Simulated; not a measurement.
## Single-point calculation, with input and output: Ta2H

- system: Ta2H (P6/mmm, 3 atoms in the cell)
- method: DFT, PBE, paw_fr, spin-orbit coupling

The structure was made by a generator, so it may or may not be a known phase.

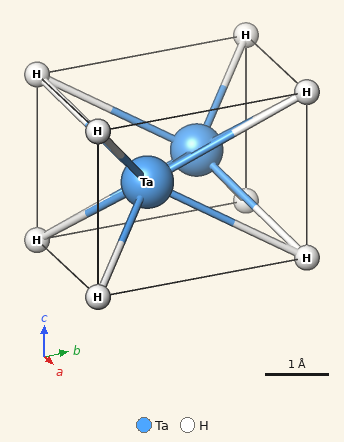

*The input geometry (ball-and-stick view of the cell of the calculation, seen slightly off an axis).*

## Input
```yaml
crystal:
  lattice:
    - [4.5620360583, 0.0, 0.0]
    - [-2.2810180292, 3.9508391195, 0.0]
    - [0.0, 0.0, 2.7275273261]
  atoms:
    - { symbol: Ta, position: [0.3333333333, 0.6666666667, 0.5] }
    - { symbol: Ta, position: [0.6666666667, 0.3333333333, 0.5] }
    - { symbol: H, position: [0.0, 0.0, 0.0] }
basis:
  ecutwfc: 420
kpoints:
  mp_grid: { grid: [12, 12, 16] }
hamiltonian:
  xc: pbe
  pseudopotentials: { kind: paw_fr }
scf:
  occupations: { method: gaussian, width: 0.1 }
  n_extra_bands: 16
output:
  forces: true
  eigenvalues: true
  stress: true
magnetization:
  noncollinear: true
  spin_orbit: true
```

Hardware: 1 thread of Intel Xeon (Granite Rapids), 128 GiB of memory available, shared host.

Run as:
```bash
dft run input.yaml --threads 1 --pin off --max-ram 2560MiB --backend cpu --events-out ev --progress --plain --runs-dir out
```

## What the program printed
```
scf.n_extra_bands = 16 over 27 filled bands (N_el = 27.0): the run solves 43 bands
Engine: dft, x86_64-unknown-linux-gnu
Pseudopotentials: kind: paw_fr
Pseudopotential: Ta, paw_fr, valence charge 13, recommended cutoff 420 eV (normal), Ta.paw#standard-fr
Pseudopotential: H, paw_fr, valence charge 1, recommended cutoff 420 eV (normal), H.paw#standard-fr
Functional definition: PBE
  parameter kappa = 0.804
  parameter beta = 0.06672455060314922
  exchange = pbe_x(kappa = kappa, mu = beta*pi^2/3)
  correlation = pbe_c(beta = beta)
non-collinear run that drives no moment, with spin-orbit: no starting moment large enough to seed its density (crystal.atoms[].spin), no starting occupations that ask for one, no magnetisation constraint and no magnetic field, so the semilocal B_xc is pinned to zero
Crystal: 3 atoms, lattice volume = 49.161 Å³
Basis set: ecut = 420 eV, 951 PW (Γ), exchange–correlation on 64×64×40 points (8 copies of the dense FFT grid, shifted against one another)
Bands: 43, of which v1, the nominal top of the filled ones, is band 27 counted from 1 (26 counted from 0)
Symmetry: 24 space group operations + 24 with time reversal
Magnetic group: BNS 191.234 (UNI 1464), of the structure as read, at distance tolerance 3.7e-5 Å
k-points: 171 of 2304
Projection manifold: j_resolved (fully-relativistic pseudo-atomic orbitals)
Non-local potential: Ta, projectors of the file, l = 0: 3, l = 1: 4, l = 2: 4, l = 3: 2
Non-local potential: H, projectors of the file, l = 0: 2, l = 1: 2
PAW form: soft (Blöchl's): semilocal exchange-correlation on the pseudo side does not see the compensation charge
PAW one-centre angular grid: Ta, 590 points (default); XC on 64 Gauss nodes
PAW one-centre angular grid: H, 110 points (default); XC on 64 Gauss nodes
Initial density: superposition of atomic densities (chi_scale 0.1, normalization cell, long waves kept (reshape's long-wave potential 0.00 eV rms))
Initial wavefunctions: pseudopotential atomic-orbital guess
Functional: x = pbe(κ = 0.804, μ = 0.2195149727645171), c = pbe(β = 0.06672455060314922)
SCF iter   1: F=—  HF=-19921.262736 eV  |F-HF|=—  |Δ(HF+E_count)|=         —  Δρ=4.45e-2  dr2=1.06e0  dr2_m=0.00e0 (ungated)  ethr=3.10e-3  |M|=0.00e0 ∫|m|=0.00e0 μB  |m|>n=0.0e0 m-floor=0.0e0 τ_xc=0.0e0  β_m=0.30  ⟨swp⟩=5.8  Hψ=34743  notcnv=0  defer=143
preconditioner: auto → none  [metal: Δε(μ)=0.002 eV  Ē_g=6.024 eV  σ=0.100 eV  W_gap=0.01  n_scr=8 (ndim 8)  ℏωp=17.6 eV  f_vac=0.000  D(μ)=3.47/eV (n_scr^D=32)  sad-step TF]
SCF iter   2: F=—  HF=-19921.178207 eV  |F-HF|=—  |Δ(HF+E_count)|=   8.45e-2  Δρ=3.36e-2  dr2=6.34e-1  dr2_m=0.00e0 (ungated)  ethr=3.10e-3  |M|=0.00e0 ∫|m|=0.00e0 μB  |m|>n=0.0e0 m-floor=0.0e0 τ_xc=0.0e0  β_m=0.65  ⟨swp⟩=1.0  Hψ=8721  notcnv=0  defer=171
SCF iter   3: F=—  HF=-19921.046098 eV  |F-HF|=—  |Δ(HF+E_count)|=   1.32e-1  Δρ=4.43e-3  dr2=6.92e-3  dr2_m=0.00e0 (ungated)  ethr=2.35e-3  |M|=0.00e0 ∫|m|=0.00e0 μB  |m|>n=0.0e0 m-floor=0.0e0 τ_xc=0.0e0  β_m=0.72  ⟨swp⟩=2.2  Hψ=8987  notcnv=0  defer=260
SCF iter   4: F=—  HF=-19921.046065 eV  |F-HF|=—  |Δ(HF+E_count)|=   3.27e-5  Δρ=1.27e-3  dr2=1.91e-3  dr2_m=0.00e0 (ungated)  ethr=2.56e-5  |M|=0.00e0 ∫|m|=0.00e0 μB  |m|>n=0.0e0 m-floor=0.0e0 τ_xc=0.0e0  β_m=0.63  ⟨swp⟩=2.4  Hψ=10391  notcnv=0  defer=1457
SCF iter   5: F=—  HF=-19921.045597 eV  |F-HF|=—  |Δ(HF+E_count)|=   4.69e-4  Δρ=2.86e-4  dr2=2.52e-5  dr2_m=0.00e0 (ungated)  ethr=7.07e-6  |M|=0.00e0 ∫|m|=0.00e0 μB  |m|>n=0.0e0 m-floor=0.0e0 τ_xc=0.0e0  β_m=0.67  ⟨swp⟩=2.0  Hψ=7548  notcnv=0  defer=1475
SCF iter   6: F=—  HF=-19921.045599 eV  |F-HF|=—  |Δ(HF+E_count)|=   2.65e-6  Δρ=7.31e-5  dr2=2.31e-6  dr2_m=0.00e0 (ungated)  ethr=9.34e-8  |M|=0.00e0 ∫|m|=0.00e0 μB  |m|>n=0.0e0 m-floor=0.0e0 τ_xc=0.0e0  β_m=0.66  ⟨swp⟩=2.5  Hψ=9753  notcnv=0  defer=1475
SCF iter   7: F=-19921.045599 eV  HF=-19921.045599 eV  |F-HF|=2.10e-9  |Δ(HF+E_count)|=   8.59e-8  Δρ=1.50e-5  dr2=5.50e-8  dr2_m=0.00e0 (ungated)  ethr=3.70e-10  |M|=0.00e0 ∫|m|=0.00e0 μB  |m|>n=0.0e0 m-floor=0.0e0 τ_xc=0.0e0  ⟨swp⟩=9.1  Hψ=39036  notcnv=0
SCF 1 converged in 7 iterations: F = -19921.045599 eV  dr2 = 5.50e-8
  greatest PAW one-centre occupation: 1.000 electrons in one spin orbital (limit 2), on the Ta atom at site 1 (counted from 0), in its partial waves of l = 0
SCF converged after 7 iterations
Magnetization: |M| = 0.0000 μB,  M = (+0.0000, +0.0000, +0.0000) μB
Absolute magnetization: 0.0000 μB (∫|m|)
  site 0: m = (+0.0000, +0.0000, +0.0000) μB, |m| = 0.0000 μB  (R = 1.09 Å)
  site 1: m = (+0.0000, +0.0000, +0.0000) μB, |m| = 0.0000 μB  (R = 1.09 Å)
  site 2: m = (+0.0000, +0.0000, +0.0000) μB, |m| = 0.0000 μB  (R = 1.13 Å)
Free energy (F): -19921.045599 eV
Harris-Foulkes:  -19921.045599 eV  (|F-HF|=2.10e-9)
Internal energy: -19921.027517 eV  (E = F + TS)
E sigma→0 (E₀):  -19921.036558 eV
Entropy (-TS):   -0.018082 eV (-6.027 meV/atom)
Fermi energy:    13.197293 eV
--- Per-component energies (eV) ---
  E_band       = -345.709714
  E_kinetic    = 740.239362
  E_local      = -1686.115700  (includes V_loc(G=0)·N_el)
  E_nonlocal   = 28.034087
  E_hartree    = 606.047409
  E_xc         = -441.490533
  E_vxc        = -414.419056  (∫ρ·V_xc dr)
  E_paw        = -16832.949118  (= ΣΔE_a)
  E_vpaw       = -225.539567  (= ΣTr[D̂ρ^β])
  E_aug_tail   = -0.000449  (compensation charges beyond the density's cutoff)
  E_ewald      = -2334.792575
  E_smearing   = -0.018082  (= −TS)
  E_closure    = 0.000000  (closes the sum)
  Σ components = -19921.045599   (vs F -19921.045599, Δ=0.00e0)
--- Forces (eV/Å), atoms counted from 1 ---
  atom   1  Ta    -0.00000000    -0.00000000     0.00000000
  atom   2  Ta     0.00000000     0.00000000     0.00000000
  atom   3  H      0.00000000    -0.00000000     0.00000000
  max |Σ_I F_I| component: 2.78e-17 eV/Å
--- Stress (GPa, compression-positive) ---
        0.283301       0.000000       0.000000
        0.000000       0.283301       0.000000
        0.000000       0.000000      -0.337912
  P = ⅓ Tr σ = 0.0762 GPa (0.762 kbar)
--- Band table (eV; the first three rows and the last of 171) ---
  k-point 0: bands = ["-53.9352", "-53.9352", "-53.7290", "-53.7290", "-26.9024", "-26.9024", "-26.4457", "-26.4457", "-18.8122", "-18.8122", "-17.7891", "-17.7891", "-17.5729", "-17.5729", "-17.5462", "-17.5462", "5.6807", "5.6807", "10.4210", "10.4210", "11.6813", "11.6813", "12.5958", "12.5958", "12.6199", "12.6199", "13.4005", "13.4005", "13.6076", "13.6076", "14.1304", "14.1304", "16.3005", "16.3005", "16.6021", "16.6021", "18.9264", "18.9264", "19.2788", "19.2788", "20.1675", "20.1675", "20.6509"]
  k-point 1: bands = ["-53.9316", "-53.9316", "-53.7256", "-53.7256", "-26.9080", "-26.9080", "-26.4547", "-26.4547", "-18.8049", "-18.8049", "-17.8256", "-17.8256", "-17.6127", "-17.6127", "-17.5407", "-17.5407", "5.7906", "5.7906", "10.5824", "10.5824", "11.9102", "11.9102", "12.6358", "12.6358", "12.6572", "12.6572", "13.3396", "13.3396", "13.5743", "13.5743", "14.1318", "14.1318", "16.0165", "16.0165", "16.2226", "16.2226", "18.6938", "18.6938", "19.0258", "19.0258", "20.5806", "20.5806", "21.1290"]
  k-point 2: bands = ["-53.9216", "-53.9216", "-53.7160", "-53.7160", "-26.9239", "-26.9239", "-26.4807", "-26.4807", "-18.7840", "-18.7840", "-17.9276", "-17.9276", "-17.7238", "-17.7238", "-17.5250", "-17.5250", "6.1055", "6.1055", "11.0531", "11.0531", "12.5791", "12.5791", "12.7532", "12.7532", "12.7647", "12.7647", "13.1188", "13.1188", "13.4270", "13.4270", "14.1313", "14.1313", "15.4995", "15.4995", "15.5059", "15.5059", "18.1045", "18.1045", "18.3785", "18.3785", "21.5194", "21.5194", "22.2027"]
  k-point 170: bands = ["-53.7418", "-53.7418", "-53.7417", "-53.7417", "-26.8923", "-26.8923", "-26.8745", "-26.8745", "-18.8186", "-18.8186", "-18.5770", "-18.5770", "-18.0190", "-18.0190", "-17.7280", "-17.7280", "8.7437", "8.7437", "11.3861", "11.3861", "11.4832", "11.4832", "11.8256", "11.8256", "12.9701", "12.9701", "13.0256", "13.0256", "13.7176", "13.7176", "16.1933", "16.1933", "17.2722", "17.2722", "17.3705", "17.3705", "17.6472", "17.6472", "19.8545", "19.8545", "19.9332", "19.9332", "20.7344"]
```

## Results in brief

- outcome: converged
- space group (tolerance 0.01 Å): P6/mmm (191)
- electrons treated: 27
- free energy: −19921.0456 eV
- Fermi energy: 13.197 eV
- gap on the k-point mesh: none (metallic)
- net moment of the cell: 0.00 μB
- integrated absolute moment: 0.00 μB
- pressure: 0.08 GPa
- largest force (length of the vector): under 0.001 eV/Å
- wall time: 31 s
- peak memory: 0.87 GiB

Settings chosen away from the usual ones: scf.n_extra_bands set to 16; hamiltonian.pseudopotentials set to {"kind": "paw_fr"}; magnetization set to {"noncollinear": true, "spin_orbit": true}.
